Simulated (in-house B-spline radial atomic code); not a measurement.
Po¹¹⁺ (Z = 84, 73 electrons) in the configuration [Xe] 4f14 5d5 (open shells shared over both j by 2j + 1). Computed with an in-house B-spline radial code: Dirac-Coulomb relativistic LDA (MacDonald-Vosko exchange, VWN5), spherical fractional occupations, Fermi nucleus, basis-set limit.

```
Z = 84
electrons = 73.0
configuration = [Xe] 4f14 5d5
hamiltonian = dirac
method = lda_x_rel,vwn
spin_polarised = False
nucleus = fermi
rms_radius = 5.5628
mass_number = 209
atomic_mass = 208.982430361
speed_of_light = 137.035999084
```

Wanted: the electron density ρ(r) on a logarithmic scale.

The density falls from 2.2×10⁶ electrons/bohr³ at the inner end (r = 0.00024 bohr) to 0.001 at r = 2.28 bohr, a common measure of the size of an atom or ion. The steps in the slope mark the shells; the radial density has its minima at 0.021, 0.085 and 0.24 bohr.

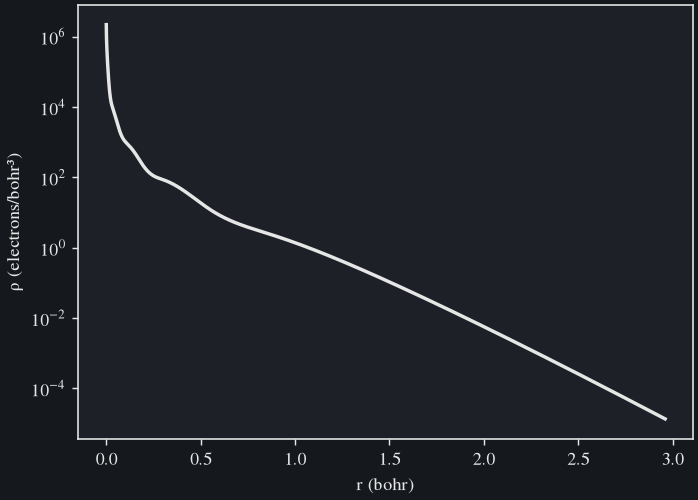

The run behind this took 1.3 s on one thread (processor not recorded).
